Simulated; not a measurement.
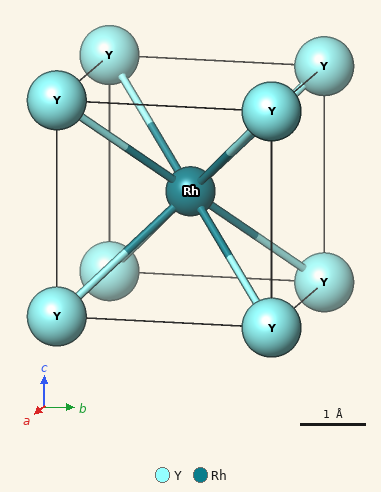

**Figure 1.** The structure (ball-and-stick view of the cell of the calculation, seen slightly off an axis). An atom can appear more than once, as a periodic image.

## YRh: single-point calculation

The run: single-point calculation of YRh (Pm-3m, 2 atoms in the cell). Method and program: DFT r2SCAN, scalar-relativistic, plane waves, PAW, no spin polarisation.

It belongs to a series of runs on one base structure; here: bands on a fine mesh, Fermi surface.

### Input file
```yaml
crystal:
  lattice:
    - [3.4069982729, 0.0, 0.0]
    - [0.0, 3.4069982729, 0.0]
    - [0.0, 0.0, 3.4069982729]
  atoms:
    - { symbol: "Y", position: [0.0, 0.0, 0.0] }
    - { symbol: Rh, position: [0.5, 0.5, 0.5] }
basis:
  ecutwfc: 500
  ecutrho_ratio: 4
kpoints:
  mp_grid: { grid: [10, 10, 10] }
hamiltonian:
  xc: r2scan
scf:
  occupations: { method: gaussian, width: 0.05 }
output:
  forces: true
  stress: true
  eigenvalues: true
  eigenstates:
    nscf_kmesh: { grid: [18, 18, 18] }
    de_dk: true
    e_range: [-2.5, 2.5]
  write_density: true
  write_potential: true
  elf: true
  volumetric_format: npy
```

Run on 4 threads of Arm Neoverse V1, 24 GiB of memory available, shared host.

Launched with:
```bash
dft run input.yaml --threads 4 --pin off --max-ram 9216MiB --backend cpu --events-out ev --progress --plain --runs-dir out
```

### What the program printed
```
Engine: dft, aarch64-unknown-linux-gnu
Pseudopotentials: kind: paw
Pseudopotential: Y, paw, valence charge 11, recommended cutoff 500 eV (meta_gga), Y.paw
Pseudopotential: Rh, paw, valence charge 17, recommended cutoff 500 eV (meta_gga), Rh.paw
Functional definition: r2SCAN
  parameter k0 = 0.174
  parameter k1 = 0.065
  parameter a1 = 4.9479
  exchange = r2scan_x(k0 = k0, k1 = k1, a1 = a1)
  correlation = r2scan_c
Crystal: 2 atoms, lattice volume = 39.547 Å³
Basis set: ecut = 500 eV, 1021 PW (Γ), exchange–correlation on 100×100×100 points (64 copies of the dense FFT grid, shifted against one another)
Bands: 18, of which v1, the nominal top of the filled ones, is band 14 counted from 1 (13 counted from 0)
Symmetry: 48 space group operations
Space group: Pm-3m (ITA 221), of the structure as read, at distance tolerance 3.4e-5 Å
k-points: 56 of 1000
Non-local potential: Y, projectors of the file, l = 0: 3, l = 1: 2, l = 2: 2, l = 3: 1
Non-local potential: Rh, projectors of the file, l = 0: 3, l = 1: 2, l = 2: 2, l = 3: 1
PAW form: soft (Blöchl's): semilocal exchange-correlation on the pseudo side does not see the compensation charge
PAW frozen core: Y, regenerated for the run's functional (the file was generated under x = pbe(κ = 0.804, μ = 0.2195149727645171), c = pbe(β = 0.06672455060314922))
PAW frozen core: Rh, regenerated for the run's functional (the file was generated under x = pbe(κ = 0.804, μ = 0.2195149727645171), c = pbe(β = 0.06672455060314922))
PAW one-centre angular grid: Y, 590 points (default); XC on 160 Gauss nodes
PAW one-centre angular grid: Rh, 590 points (default); XC on 160 Gauss nodes
Initial density: superposition of atomic densities (neutral atoms: chi_scale 0, normalization atom), corrected by the library's trained network
Initial wavefunctions: pseudopotential atomic-orbital guess
Functional: x = r2scan, c = r2scan; τ floored in thin density (d = 2e-4 eV/Å³)
SCF iter   1: F=—  HF=-10276.707373 eV  |F-HF|=—  |Δ(HF+E_count)|=         —  Δρ=1.01e-2  dr2=6.85e-2  dr2_τ=1.45e-2  ethr=1.77e-3  ⟨swp⟩=5.1  Hψ=4247  notcnv=0
preconditioner: auto → none  [metal: Δε(μ)=0.032 eV  Ē_g=12.101 eV  σ=0.050 eV  W_gap=0.35  n_scr=6 (ndim 8)  ℏωp=25.1 eV  f_vac=0.000  D(μ)=1.84/eV (n_scr^D=18)  sad-step TF]
SCF iter   2: F=—  HF=-10276.751666 eV  |F-HF|=—  |Δ(HF+E_count)|=   4.43e-2  Δρ=5.95e-3  dr2=1.04e-2  dr2_τ=1.90e-3  ethr=2.45e-4  ⟨swp⟩=2.8  Hψ=1960  notcnv=0  defer=3
SCF iter   3: F=—  HF=-10276.751112 eV  |F-HF|=—  |Δ(HF+E_count)|=   5.54e-4  Δρ=1.66e-3  dr2=1.06e-3  dr2_τ=1.67e-4  ethr=3.73e-5  ⟨swp⟩=2.4  Hψ=1842  notcnv=0  defer=3
SCF iter   4: F=—  HF=-10276.751295 eV  |F-HF|=—  |Δ(HF+E_count)|=   1.84e-4  Δρ=8.77e-4  dr2=3.30e-4  dr2_τ=2.16e-5  ethr=3.79e-6  ⟨swp⟩=2.0  Hψ=1279  notcnv=0  defer=3
SCF iter   5: F=—  HF=-10276.751279 eV  |F-HF|=—  |Δ(HF+E_count)|=   1.62e-5  Δρ=1.72e-4  dr2=6.29e-6  dr2_τ=5.87e-7  ethr=1.18e-6  ⟨swp⟩=2.1  Hψ=1153  notcnv=0  defer=3
SCF iter   6: F=—  HF=-10276.751282 eV  |F-HF|=—  |Δ(HF+E_count)|=   3.06e-6  Δρ=4.34e-5  dr2=5.57e-7  dr2_τ=1.67e-8  ethr=2.25e-8  ⟨swp⟩=2.5  Hψ=1587  notcnv=0  defer=3
SCF iter   7: F=—  HF=-10276.751284 eV  |F-HF|=—  |Δ(HF+E_count)|=   1.27e-6  Δρ=5.59e-6  dr2=1.56e-8  dr2_τ=4.95e-10  ethr=1.99e-9  ⟨swp⟩=2.1  Hψ=1471  notcnv=0  defer=3
SCF iter   8: F=—  HF=-10276.751284 eV  |F-HF|=—  |Δ(HF+E_count)|=   9.59e-9  Δρ=5.72e-7  dr2=8.88e-11  dr2_τ=1.40e-11  ethr=5.58e-11  ⟨swp⟩=2.0  Hψ=1433  notcnv=0  defer=3
SCF iter   9: F=—  HF=-10276.751284 eV  |F-HF|=—  |Δ(HF+E_count)|=  1.27e-10  Δρ=4.31e-7  dr2=1.29e-10  dr2_τ=7.05e-12  ethr=1.00e-12  ⟨swp⟩=6.2  Hψ=4670  notcnv=0
SCF iter  10: F=-10276.751284 eV  HF=-10276.751284 eV  |F-HF|=1.82e-12  |Δ(HF+E_count)|=  1.46e-11  Δρ=2.26e-8  dr2=3.77e-13  dr2_τ=3.65e-15  ethr=1.00e-12  ⟨swp⟩=4.3  Hψ=4196  notcnv=0
SCF 1 converged in 10 iterations: F = -10276.751284 eV  dr2 = 3.77e-13
  greatest PAW one-centre occupation: 1.000 electrons in one spin orbital (limit 2), on the Rh atom at site 1 (counted from 0), in its partial waves of l = 1
```

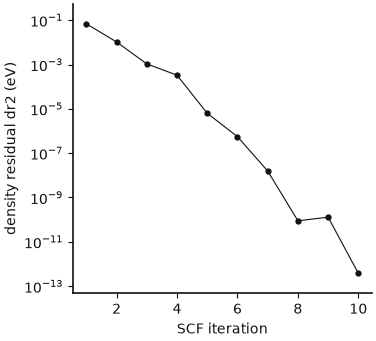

**Figure 2.** Convergence of the self-consistent field: density residual dr2 against the SCF iteration. The residual falls almost steadily, with no more than small rises.

```
NSCF: frozen V_eff on 220 k-points
SCF converged after 10 iterations
Free energy (F): -10276.751284 eV
Harris-Foulkes:  -10276.751284 eV  (|F-HF|=1.82e-12)
Internal energy: -10276.749096 eV  (E = F + TS)
E sigma→0 (E₀):  -10276.750190 eV
Entropy (-TS):   -0.002188 eV (-1.094 meV/atom)
Fermi energy:    15.690360 eV
--- Per-component energies (eV) ---
  E_band       = -263.105710
  E_kinetic    = 882.010133
  E_local      = -2559.411562  (includes V_loc(G=0)·N_el)
  E_nonlocal   = 407.700814
  E_hartree    = 919.091295
  E_xc         = -386.101523
  E_vxc        = -538.609532  (∫ρ·V_xc dr)
  E_paw        = -6447.380705  (= ΣΔE_a)
  E_vpaw       = -326.888114  (= ΣTr[D̂ρ^β])
  E_aug_tail   = 0.000591  (compensation charges beyond the density's cutoff)
  E_vtau       = 33.909398  (kinetic-family band-sum trace: ∫τ·v_τ [+ j·A + Jᵃ·Aᵃ] dr)
  E_ewald      = -3092.134226
  E_core_change = -0.523913  (= ΣΔE_core)
  E_smearing   = -0.002188  (= −TS)
  E_closure    = 0.000000  (closes the sum)
  Σ components = -10276.751284   (vs F -10276.751284, Δ=0.00e0)
--- Forces (eV/Å), atoms counted from 1 ---
  atom   1  Y     -0.00000000     0.00000000     0.00000000
  atom   2  Rh     0.00000000    -0.00000000     0.00000000
  max |Σ_I F_I| component: 9.36e-29 eV/Å
--- Stress (GPa, compression-positive) ---
        0.845737       0.000000       0.000000
        0.000000       0.845737       0.000000
        0.000000       0.000000       0.845737
  P = ⅓ Tr σ = 0.8457 GPa (8.457 kbar)
--- Band table (eV; the first three rows and the last of 56) ---
  k-point 0: bands = ["-64.6233", "-31.7351", "-31.7351", "-31.7351", "-28.0769", "-7.2270", "-7.2270", "-7.2270", "9.5235", "11.5843", "11.5843", "13.8333", "13.8333", "13.8333", "18.1363", "18.1363", "21.8724", "21.8724"]
  k-point 1: bands = ["-64.6231", "-31.7392", "-31.7348", "-31.7348", "-28.0713", "-7.2832", "-7.2240", "-7.2240", "9.7219", "11.6582", "11.7144", "13.8115", "13.8115", "13.8623", "17.9756", "18.1821", "21.0856", "21.0856"]
  k-point 2: bands = ["-64.6227", "-31.7500", "-31.7340", "-31.7340", "-28.0566", "-7.4276", "-7.2163", "-7.2163", "10.2846", "11.8675", "12.0616", "13.7590", "13.7590", "13.9404", "17.5443", "18.1711", "19.9398", "19.9398"]
  k-point 55: bands = ["-64.6184", "-31.7626", "-31.7626", "-31.7626", "-27.9464", "-7.6405", "-7.6405", "-7.6405", "13.0169", "13.0169", "13.0169", "14.5986", "14.5986", "14.5986", "15.0262", "15.0262", "20.9440", "22.8136"]
--- Fermi surface from the table of eigenstates, both spin states counted (twice the sheets' area in a run without spin) ---
  How far the three rows differ hints at the mesh's error and does not bound it.
  reading                E - E_F (eV)   area (Å⁻²)  resistivity times mean free path along x, y, z (Ω·m²), under one mean free path over the surface
  by tetrahedra               -0.0344       20.106  1.5205e-15  1.5205e-15  1.5205e-15
  by the states' slopes  not read: the table lacks a row of a band that the level cuts (widen output.eigenstates.e_range, raise output.eigenstates.top_band)
  on every second point       -0.0534       12.524  2.4410e-15  2.4410e-15  2.4410e-15
```

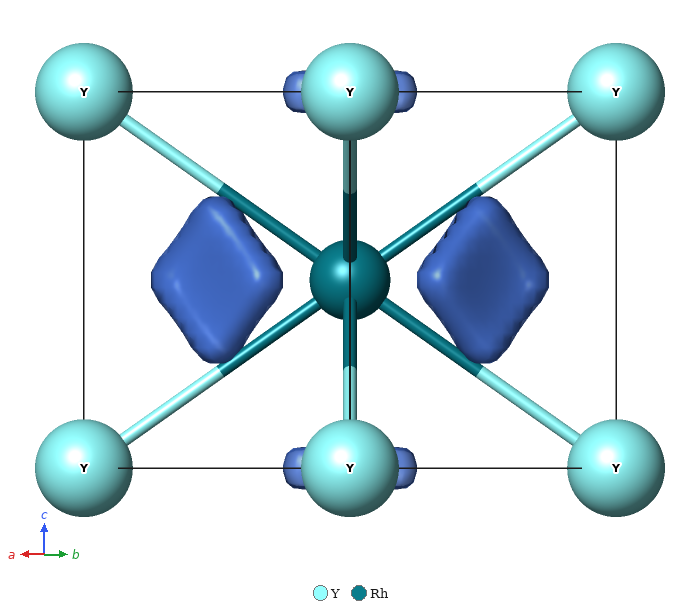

**Figure 3.** Isosurface of the electron localisation function at 0.4 (blue), seen along [110]. Core shells and regions of very low density are left out. Sticks mark near contacts. The outline is the cell set on symmetry axes. Profiles from the grid: Y–Rh (2.95 Å): the ELF is about 0.20 at the midpoint; no localised pair between them. Core electrons are frozen (PAW), so the fields are smoothed inside the atomic spheres.

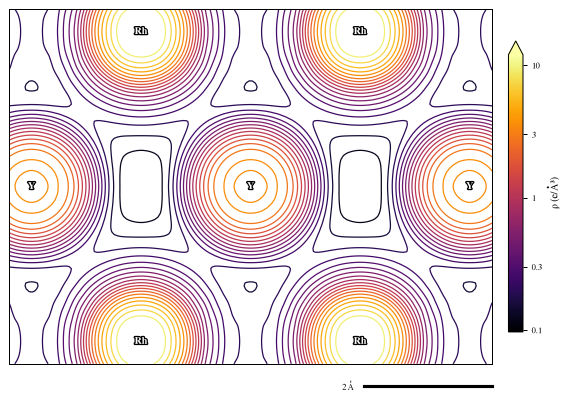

**Figure 4.** Valence pseudo-density on the (101̄) plane of the conventional cell. Y–Rh (2.95 Å): ρ at the midpoint is about 0.22 e/Å³. Away from the nuclei the density in this plane falls to 0.1 e/Å³ at its lowest.

### Summary

| quantity | value |
| --- | --- |
| outcome | converged |
| space group (tolerance 0.01 Å) | Pm-3m (221) |
| electrons treated | 28 |
| free energy | −10276.7513 eV |
| Fermi energy | 15.690 eV |
| gap on the k-point mesh | none (metallic) |
| pressure | 0.85 GPa |
| largest force (length of the vector) | under 0.001 eV/Å |
| wall time | 5.7 s (CPU time 21 s) |
| peak memory | 0.43 GiB |
